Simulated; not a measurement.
# GaSiNH6Cl2: nudged elastic band

GaSiNH6Cl2, computed with RKS B3LYP/def2-SVP.

One setting was made poor on purpose. It belongs to a series of runs on one base structure; here: band between the two ends. Figures and captions count atoms from 1; the log counts them from 0 in places.

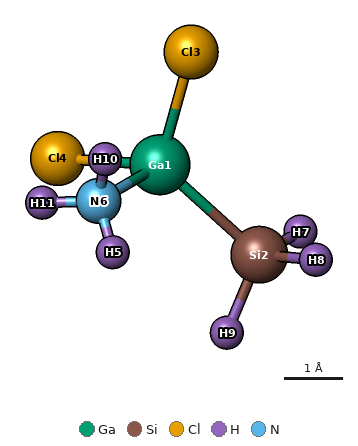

Figure 1. The input geometry (ball-and-stick view, seen at a tilt; atoms are numbered from 1 in the order of the input). Sticks mark near contacts.

The input
```yaml
crystal:
  periodic: [false, false, false]
  atoms:
    - { symbol: Ga, position_ang: [-0.475382, -0.613066, -0.397047] }
    - { symbol: Si, position_ang: [0.544084, -0.819678, 1.777225] }
    - { symbol: Cl, position_ang: [0.369279, -1.749264, -2.100268] }
    - { symbol: Cl, position_ang: [-2.674621, -0.39587, -0.547222] }
    - { symbol: H, position_ang: [0.470052, 1.978588, -0.668558] }
    - { symbol: "N", position_ang: [-0.051228, 1.309609, -1.239548] }
    - { symbol: H, position_ang: [0.209365, -2.134952, 2.395857] }
    - { symbol: H, position_ang: [2.031903, -0.708778, 1.67676] }
    - { symbol: H, position_ang: [0.069805, 0.266195, 2.690025] }
    - { symbol: H, position_ang: [0.465073, 1.145783, -2.108579] }
    - { symbol: H, position_ang: [-0.958031, 1.721433, -1.478543] }
basis:
  gaussian: { orbitals: def2-SVP }
hamiltonian:
  xc: b3lyp
neb:
  order_check: false
  images: 7
  f_tol: 0.5
  max_iterations: 60
  final_atoms:
    - { symbol: Ga, position_ang: [-0.7853214, -0.21686647, -1.38189168] }
    - { symbol: Si, position_ang: [0.78997729, -0.51719954, 2.02399906] }
    - { symbol: Cl, position_ang: [0.53661215, -1.88160055, -1.74434981] }
    - { symbol: Cl, position_ang: [-2.61039716, -0.57080595, -0.29125974] }
    - { symbol: H, position_ang: [0.48159314, 0.28870308, 0.79854015] }
    - { symbol: "N", position_ang: [-0.48807805, 1.37918122, -2.17532245] }
    - { symbol: H, position_ang: [0.03226368, -1.79474244, 1.98262652] }
    - { symbol: H, position_ang: [2.25406213, -0.78377488, 2.05464528] }
    - { symbol: H, position_ang: [0.38953419, 0.2815402, 3.21678095] }
    - { symbol: H, position_ang: [0.41671971, 1.61079285, -2.57209591] }
    - { symbol: H, position_ang: [-1.01666669, 2.20477247, -1.91157036] }
  initial_path:
    images:
      - { positions_ang: [[-0.475382, -0.613066, -0.397047], [0.544084, -0.819678, 1.777225], [0.369279, -1.749264, -2.100268], [-2.674621, -0.39587, -0.547222], [0.470052, 1.978588, -0.668558], [-0.051228, 1.309609, -1.239548], [0.209365, -2.134952, 2.395857], [2.031903, -0.708778, 1.67676], [0.069805, 0.266195, 2.690025], [0.465073, 1.145783, -2.108579], [-0.958031, 1.721433, -1.478543]] }
      - { positions_ang: [[-0.55119826, -0.68177453, -0.50308157], [0.548818, -0.72908836, 1.70966194], [0.32770872, -1.82516401, -2.14448757], [-2.72625656, -0.50558993, -0.63633581], [0.42788639, 1.67962047, -0.47129887], [-0.05559361, 1.29210378, -1.19933177], [0.20822026, -1.99131613, 2.39842476], [2.02958648, -0.66678303, 1.58824586], [0.13226857, 0.38782891, 2.59986309], [0.5378006, 1.23070331, -1.98677753], [-0.87894159, 1.80945952, -1.35478052]] }
      - { positions_ang: [[-0.62701453, -0.75048307, -0.60911615], [0.553552, -0.63849872, 1.64209887], [0.28613845, -1.90106402, -2.18870713], [-2.77789212, -0.61530985, -0.72544962], [0.38572078, 1.38065294, -0.27403974], [-0.05995921, 1.27459857, -1.15911555], [0.20707553, -1.84768026, 2.40099253], [2.02726996, -0.62478807, 1.49973171], [0.19473213, 0.50946281, 2.50970117], [0.61052819, 1.31562363, -1.86497606], [-0.79985218, 1.89748603, -1.23101804]] }
      - { positions_ang: [[-0.70283079, -0.8191916, -0.71515072], [0.558286, -0.54790908, 1.57453581], [0.24456817, -1.97696403, -2.2329267], [-2.82952768, -0.72502978, -0.81456343], [0.34355517, 1.08168542, -0.07678062], [-0.06432482, 1.25709335, -1.11889932], [0.20593079, -1.70404439, 2.40356029], [2.02495344, -0.5827931, 1.41121757], [0.2571957, 0.63109672, 2.41953926], [0.68325579, 1.40054394, -1.74317459], [-0.72076278, 1.98551255, -1.10725556]] }
      - { positions_ang: [[-0.77864705, -0.88790014, -0.8211853], [0.56302, -0.45731944, 1.50697275], [0.20299789, -2.05286403, -2.27714626], [-2.88116324, -0.8347497, -0.90367724], [0.30138956, 0.78271789, 0.12047851], [-0.06869042, 1.23958814, -1.07868309], [0.20478606, -1.56040852, 2.40612805], [2.02263692, -0.54079814, 1.32270342], [0.31965927, 0.75273062, 2.32937734], [0.75598339, 1.48546425, -1.62137311], [-0.64167337, 2.07353906, -0.98349308]] }
      - { positions_ang: [[-0.78031564, -0.72014172, -0.96136189], [0.61975932, -0.47228946, 1.63622933], [0.28640146, -2.01004816, -2.14394715], [-2.81347172, -0.76876376, -0.75057286], [0.34644045, 0.65921419, 0.28999392], [-0.17353733, 1.27448641, -1.35284293], [0.16165546, -1.618992, 2.30025267], [2.08049322, -0.60154232, 1.50568889], [0.337128, 0.63493302, 2.55122824], [0.67116747, 1.5167964, -1.85905381], [-0.7354217, 2.10634741, -1.2155124]] }
      - { positions_ang: [[-0.78198422, -0.5523833, -1.10153849], [0.67649864, -0.48725949, 1.76548591], [0.36980502, -1.96723229, -2.01074803], [-2.7457802, -0.70277782, -0.59746849], [0.39149135, 0.53571049, 0.45950933], [-0.27838424, 1.30938468, -1.62700277], [0.11852487, -1.67757548, 2.19437728], [2.13834953, -0.66228651, 1.68867435], [0.35459673, 0.51713541, 2.77307915], [0.58635155, 1.54812855, -2.09673451], [-0.82917003, 2.13915577, -1.44753172]] }
      - { positions_ang: [[-0.78365281, -0.38462489, -1.24171509], [0.73323797, -0.50222951, 1.89474249], [0.45320859, -1.92441642, -1.87754892], [-2.67808868, -0.63679189, -0.44436411], [0.43654224, 0.41220678, 0.62902474], [-0.38323114, 1.34428295, -1.90116261], [0.07539427, -1.73615896, 2.0885019], [2.19620583, -0.7230307, 1.87165982], [0.37206546, 0.39933781, 2.99493005], [0.50153563, 1.5794607, -2.33441521], [-0.92291836, 2.17196412, -1.67955104]] }
      - { positions_ang: [[-0.7853214, -0.21686647, -1.38189168], [0.78997729, -0.51719954, 2.02399906], [0.53661215, -1.88160055, -1.74434981], [-2.61039716, -0.57080595, -0.29125974], [0.48159314, 0.28870308, 0.79854015], [-0.48807805, 1.37918122, -2.17532245], [0.03226368, -1.79474244, 1.98262652], [2.25406213, -0.78377488, 2.05464528], [0.38953419, 0.2815402, 3.21678095], [0.41671971, 1.61079285, -2.57209591], [-1.01666669, 2.20477247, -1.91157036]] }
```

Machine: 4 threads of Arm Neoverse N1, 16 GiB of memory available, shared host.

Launched with:
```bash
dft run input.yaml --threads 4 --pin off --max-ram 5120MiB --backend cpu --events-out ev --progress --plain --runs-dir out
```

What the program printed
```
Engine: dft, aarch64-unknown-linux-gnu
Functional definition: B3LYP
  parameter a0 = 0.2
  parameter ax = 0.72
  parameter ac = 0.81
  exchange = (1 - a0 - ax)*slater_x + ax*b88_x + a0*exact_x
  correlation = (1 - ac)*vwn_rpa_c + ac*lyp_c
1327 factors; integrals over basis functions are off by at most 3.0e-4 eV
mean field evaluation 1: about -86872.3950 eV, gradient 5.2e1 eV
mean field evaluation 2: about -86867.6671 eV, gradient 7.1e1 eV
mean field evaluation 4: about -86877.5494 eV, gradient 1.6e0 eV
mean field evaluation 8: about -86877.5632 eV, gradient 1.3e-1 eV
mean field evaluation 16: about -86877.5632 eV, gradient 9.8e-6 eV
mean field -86877.56324116 eV, -3192.6915613852 hartree, gradient 9.8e-6 eV, S^2 0.000000; 0 other end points of the search recorded, 0 dependent functions left out
the calculation of the forces begins
reference -86877.56353680 eV, -3192.6915722498 hartree; 46, 46 occupied and 84, 84 virtual orbitals, 1327 factors
1323 factors; integrals over basis functions are off by at most 8.3e-4 eV
mean field evaluation 32: about -86876.5461 eV, gradient 1.6e-5 eV
mean field -86876.54605658 eV, -3192.6541805414 hartree, gradient 1.6e-5 eV, S^2 0.000000; 0 other end points of the search recorded, 0 dependent functions left out
[... from here on the field's lines of each further geometry are left out, up to the last ...]
NEB iter   1: max|band force component| = 4.536e0 eV/Å  barrier→ = 3.4853 eV  barrier← = 2.4681 eV  Δτ_max = 0.2000 Å  (241 SCF iters)
NEB iter   2: max|band force component| = 1.949e0 eV/Å  barrier→ = 2.3686 eV  barrier← = 1.3515 eV  Δτ_max = 0.2000 Å  (205 SCF iters)
NEB iter   3: max|band force component| = 1.752e0 eV/Å  barrier→ = 2.2835 eV  barrier← = 1.2663 eV  Δτ_max = 0.2000 Å  (198 SCF iters)
NEB iter   4: max|band force component| = 2.138e0 eV/Å  barrier→ = 2.7673 eV  barrier← = 1.7501 eV  Δτ_max = 0.0994 Å  (199 SCF iters)
NEB iter   5: max|band force component| = 1.125e0 eV/Å  barrier→ = 2.4968 eV  barrier← = 1.4797 eV  Δτ_max = 0.1012 Å  (196 SCF iters)
NEB iter   6: max|band force component| = 5.590e-1 eV/Å  barrier→ = 2.4014 eV  barrier← = 1.3842 eV  Δτ_max = 0.0768 Å  (189 SCF iters)
the calculation of the forces begins
reference -86876.53513640 eV, -3192.6537792324 hartree; 46, 46 occupied and 84, 84 virtual orbitals, 1326 factors
1327 factors; integrals over basis functions are off by at most 1.1e-3 eV
mean field evaluation 544: about -86875.1925 eV, gradient 4.0e-5 eV
mean field -86875.19250443 eV, -3192.6044384174 hartree, gradient 1.2e-5 eV, S^2 0.000000; 1 other end points of the search recorded, 0 dependent functions left out
the calculation of the forces begins
reference -86875.19279987 eV, -3192.6044492746 hartree; 46, 46 occupied and 84, 84 virtual orbitals, 1327 factors
NEB iter   7: max|band force component| = 2.398e-1 eV/Å  barrier→ = 2.3707 eV  barrier← = 1.3536 eV  CI = image 4  Δτ_max = 0.0000 Å  (381 SCF iters)
```

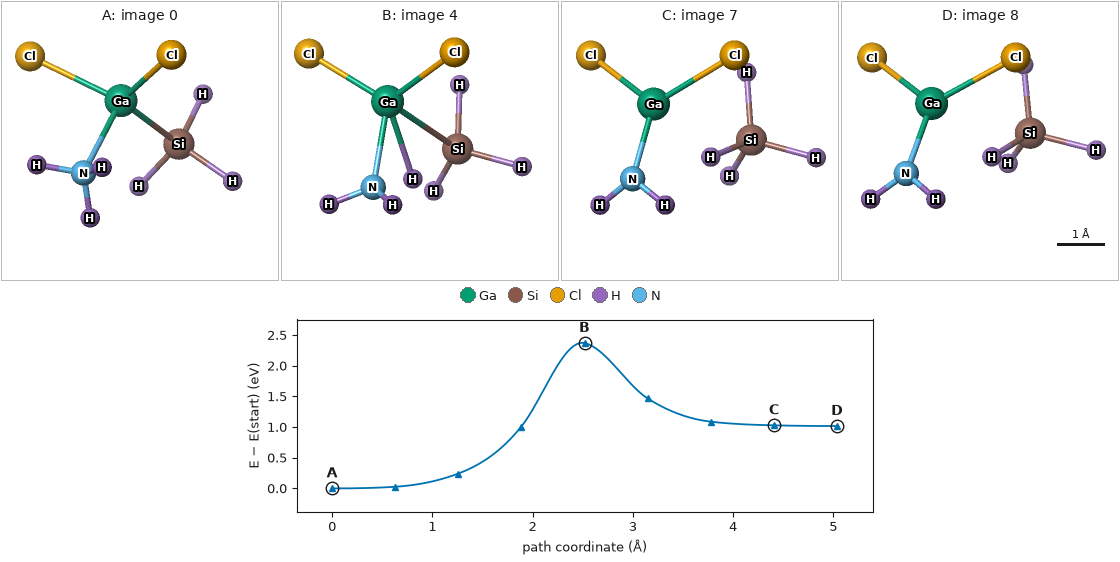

Figure 2. Images of the last band (counted from 0; ball-and-stick, seen at a tilt) above the energy along the path; the line is a cubic interpolation that uses the forces. The highest image is number 4, 2.371 eV above the start and 1.354 eV above the end (the climbing image); the end lies 1.017 eV above the start. The path is 5.04 Å long. The band converged in 7 iterations.

```
Total energy: -86875.19279987 eV, -3192.6044492746 hartree
Atom 0 at    -0.683065    -0.541380    -0.920498 Å, force    -0.019911     0.085028    -0.078960 eV/Å
Atom 1 at     0.621869    -0.378903     1.535938 Å, force     0.061346    -0.046319     0.073668 eV/Å
Atom 2 at     0.403812    -2.074464    -1.987932 Å, force     0.043402    -0.038010     0.006828 eV/Å
Atom 3 at    -2.796082    -0.760667    -0.526616 Å, force    -0.052424    -0.016304     0.052616 eV/Å
Atom 4 at     0.330536     0.682589     0.153331 Å, force    -0.060031    -0.250860     0.154701 eV/Å
Atom 5 at    -0.080899     1.274259    -1.168858 Å, force    -0.015891     0.215712    -0.216756 eV/Å
Atom 6 at    -0.047974    -1.665498     1.918684 Å, force    -0.005281     0.076305    -0.096156 eV/Å
Atom 7 at     2.088568    -0.632488     1.460366 Å, force     0.043495     0.004856     0.056281 eV/Å
Atom 8 at     0.316519     0.612871     2.606625 Å, force     0.011814     0.017979     0.072274 eV/Å
Atom 9 at     0.631317     1.467530    -1.876067 Å, force     0.014067    -0.034823    -0.030141 eV/Å
Atom 10 at    -0.784303     2.016150    -1.194872 Å, force    -0.020588    -0.013565     0.005644 eV/Å
Dipole moment:     0.208953     0.652579    -0.096419 e Å
this run last wrote the band of iteration 7 to [file]
```

The last band as extended XYZ (Å, eV, eV/Å)
```
11
Properties=species:S:1:pos:R:3:forces:R:3 image=0 energy=-86877.56324
Ga   -0.4754   -0.6131   -0.3970    0.0055   0.0038   0.0074
Si    0.5441   -0.8197    1.7772    0.0002   0.0004  -0.0041
Cl    0.3693   -1.7493   -2.1003    0.0010  -0.0020  -0.0085
Cl   -2.6746   -0.3959   -0.5472   -0.0079   0.0010  -0.0047
H     0.4701    1.9786   -0.6686   -0.0009  -0.0031  -0.0040
N    -0.0512    1.3096   -1.2395   -0.0032  -0.0044  -0.0048
H     0.2094   -2.1350    2.3959    0.0004  -0.0047   0.0073
H     2.0319   -0.7088    1.6768    0.0045   0.0008   0.0021
H     0.0698    0.2662    2.6900   -0.0020   0.0020   0.0026
H     0.4651    1.1458   -2.1086   -0.0011   0.0026   0.0024
H    -0.9580    1.7214   -1.4785    0.0036   0.0036   0.0042
11
Properties=species:S:1:pos:R:3:forces:R:3 image=1 energy=-86877.53641
Ga   -0.5251   -0.7140   -0.4716    0.0210   0.0164   0.0145
Si    0.5310   -0.7781    1.6904    0.0033  -0.0218   0.0211
Cl    0.3713   -1.8089   -2.1668    0.0057   0.0301  -0.0180
Cl   -2.7200   -0.5448   -0.6511    0.0032   0.0281   0.0001
H     0.4772    1.8035   -0.4327    0.0059   0.0555  -0.0326
N    -0.0512    1.2756   -1.1309    0.0041   0.0337  -0.0224
H     0.1523   -1.9658    2.5053    0.0060  -0.0203   0.0294
H     2.0180   -0.7535    1.5244   -0.0007  -0.0213   0.0223
H     0.1611    0.4596    2.4513   -0.0068  -0.0201   0.0112
H     0.5021    1.2401   -1.9914   -0.0153  -0.0408  -0.0142
H    -0.9166    1.7862   -1.3267   -0.0263  -0.0396  -0.0114
11
Properties=species:S:1:pos:R:3:forces:R:3 image=2 energy=-86877.32172
Ga   -0.5856   -0.7423   -0.5591    0.0624  -0.0501   0.1327
Si    0.5294   -0.6635    1.5857   -0.0351  -0.1558   0.0544
Cl    0.3674   -1.9797   -2.1096   -0.0426   0.0997  -0.0713
Cl   -2.7837   -0.6914   -0.6366    0.0338   0.0688  -0.0671
H     0.4330    1.4824   -0.2412    0.1149   0.4290  -0.0917
N    -0.0563    1.2630   -1.1094    0.0104  -0.0037   0.0131
H     0.0762   -1.8587    2.3339    0.0893  -0.1285   0.2797
H     2.0202   -0.6809    1.4309   -0.0452  -0.0596  -0.0031
H     0.2244    0.5622    2.4040   -0.0739  -0.0545  -0.1192
H     0.6013    1.3799   -1.8844   -0.0604  -0.0687  -0.0569
H    -0.8258    1.9290   -1.2142   -0.0537  -0.0767  -0.0706
11
Properties=species:S:1:pos:R:3:forces:R:3 image=3 energy=-86876.55416
Ga   -0.6324   -0.6854   -0.6969    0.1915  -0.5299   0.8455
Si    0.5653   -0.5065    1.5276   -0.2079  -0.4438  -0.0641
Cl    0.3965   -2.0632   -2.0402   -0.0449   0.0449  -0.2183
Cl   -2.8096   -0.7471   -0.5692   -0.0802   0.0680  -0.1591
H     0.3289    1.0789   -0.1565    0.0429   1.4375  -1.0401
N    -0.0610    1.2642   -1.1194    0.0645   0.0026   0.1243
H    -0.0184   -1.7517    2.0607    0.0943  -0.3280   0.4952
H     2.0593   -0.6358    1.4424   -0.1115  -0.0188  -0.0375
H     0.2900    0.5983    2.5229   -0.0807  -0.0806  -0.3046
H     0.6537    1.4473   -1.8291    0.0724  -0.0764   0.1743
H    -0.7719    2.0010   -1.1423    0.0597  -0.0754   0.1844
11
Properties=species:S:1:pos:R:3:forces:R:3 image=4 energy=-86875.19250
Ga   -0.6831   -0.5414   -0.9205   -0.0199   0.0850  -0.0790
Si    0.6219   -0.3789    1.5359    0.0613  -0.0463   0.0737
Cl    0.4038   -2.0745   -1.9879    0.0434  -0.0380   0.0068
Cl   -2.7961   -0.7607   -0.5266   -0.0524  -0.0163   0.0526
H     0.3305    0.6826    0.1533   -0.0600  -0.2509   0.1547
N    -0.0809    1.2743   -1.1689   -0.0159   0.2157  -0.2168
H    -0.0480   -1.6655    1.9187   -0.0053   0.0763  -0.0962
H     2.0886   -0.6325    1.4604    0.0435   0.0049   0.0563
H     0.3165    0.6129    2.6066    0.0118   0.0180   0.0723
H     0.6313    1.4675   -1.8761    0.0141  -0.0348  -0.0301
H    -0.7843    2.0162   -1.1949   -0.0206  -0.0136   0.0056
11
Properties=species:S:1:pos:R:3:forces:R:3 image=5 energy=-86876.09658
Ga   -0.7624   -0.4171   -1.1931   -0.1173   0.2282  -0.3955
Si    0.6922   -0.3591    1.6704    0.1784   0.0521   0.2394
Cl    0.4165   -2.0694   -1.9184    0.0266  -0.0076   0.0941
Cl   -2.7683   -0.7783   -0.4938    0.0241  -0.0288   0.0808
H     0.3417    0.4107    0.4225   -0.0274  -0.5460   0.4320
N    -0.1790    1.2963   -1.3978   -0.2054   0.0622  -0.4946
H    -0.0541   -1.6291    1.8872   -0.0460   0.0457  -0.1165
H     2.1445   -0.6420    1.5527    0.1062  -0.0265   0.1682
H     0.3652    0.6090    2.7451    0.0882  -0.0213   0.2560
H     0.6269    1.5072   -1.9736    0.0222   0.1035  -0.1413
H    -0.8229    2.0718   -1.3012   -0.0495   0.1384  -0.1226
11
Properties=species:S:1:pos:R:3:forces:R:3 image=6 energy=-86876.47517
Ga   -0.8182   -0.3545   -1.3549   -0.0358  -0.0164  -0.0466
Si    0.7484   -0.3864    1.8162    0.0353  -0.0348   0.0883
Cl    0.4190   -2.0360   -1.8980    0.0062   0.0156   0.0136
Cl   -2.7593   -0.7678   -0.5130    0.0066   0.0096   0.0064
H     0.3267    0.2751    0.5440   -0.0086  -0.0277   0.0229
N    -0.3574    1.3317   -1.8263   -0.0176   0.1289  -0.1552
H    -0.0089   -1.6512    1.9971    0.0046  -0.0068   0.0118
H     2.2083   -0.6487    1.7117    0.0188  -0.0097   0.0580
H     0.4436    0.5759    2.9093    0.0298  -0.0278   0.0614
H     0.6179    1.5467   -2.0119    0.0099  -0.0278  -0.0413
H    -0.8199    2.1151   -1.3742   -0.0493  -0.0031  -0.0193
11
Properties=species:S:1:pos:R:3:forces:R:3 image=7 energy=-86876.53483
Ga   -0.8181   -0.2854   -1.3974   -0.0013   0.0049  -0.0058
Si    0.7800   -0.4563    1.9469    0.0050  -0.0082   0.0125
Cl    0.4535   -1.9658   -1.8553    0.0054   0.0037   0.0065
Cl   -2.7125   -0.6770   -0.4474    0.0005   0.0061   0.0048
H     0.3824    0.2410    0.6820    0.0022   0.0042   0.0072
N    -0.4243    1.3673   -2.0203   -0.0127  -0.0198  -0.0115
H     0.0425   -1.7410    2.0550   -0.0001  -0.0064   0.0003
H     2.2482   -0.6931    1.8992    0.0022  -0.0046   0.0084
H     0.4338    0.4429    3.0820    0.0018  -0.0097   0.0121
H     0.5272    1.5909   -2.2958   -0.0029   0.0155  -0.0159
H    -0.9124    2.1765   -1.6487   -0.0002   0.0144  -0.0186
11
Properties=species:S:1:pos:R:3:forces:R:3 image=8 energy=-86876.54606
Ga   -0.7853   -0.2169   -1.3819    0.0016   0.0190  -0.0112
Si    0.7900   -0.5172    2.0240   -0.0097  -0.0206   0.0212
Cl    0.5366   -1.8816   -1.7444   -0.0056   0.0040   0.0012
Cl   -2.6104   -0.5708   -0.2913    0.0047   0.0022  -0.0063
H     0.4816    0.2887    0.7985    0.0047   0.0020   0.0172
N    -0.4881    1.3792   -2.1753   -0.0095  -0.0124   0.0269
H     0.0323   -1.7947    1.9826    0.0018   0.0111  -0.0065
H     2.2541   -0.7838    2.0546    0.0036   0.0109  -0.0087
H     0.3895    0.2815    3.2168    0.0016  -0.0009  -0.0219
H     0.4167    1.6108   -2.5721    0.0068  -0.0043  -0.0083
H    -1.0167    2.2048   -1.9116   -0.0001  -0.0109  -0.0035
```

Summary

```tsv
quantity	value
outcome	converged
barrier, forward	2.371 eV
barrier, backward	1.354 eV
wall time	4.1 min (CPU time 15 min)
peak memory	0.39 GiB
```

Remarks

A deliberately poor setting: loose force. The order of the saddle point was not checked.
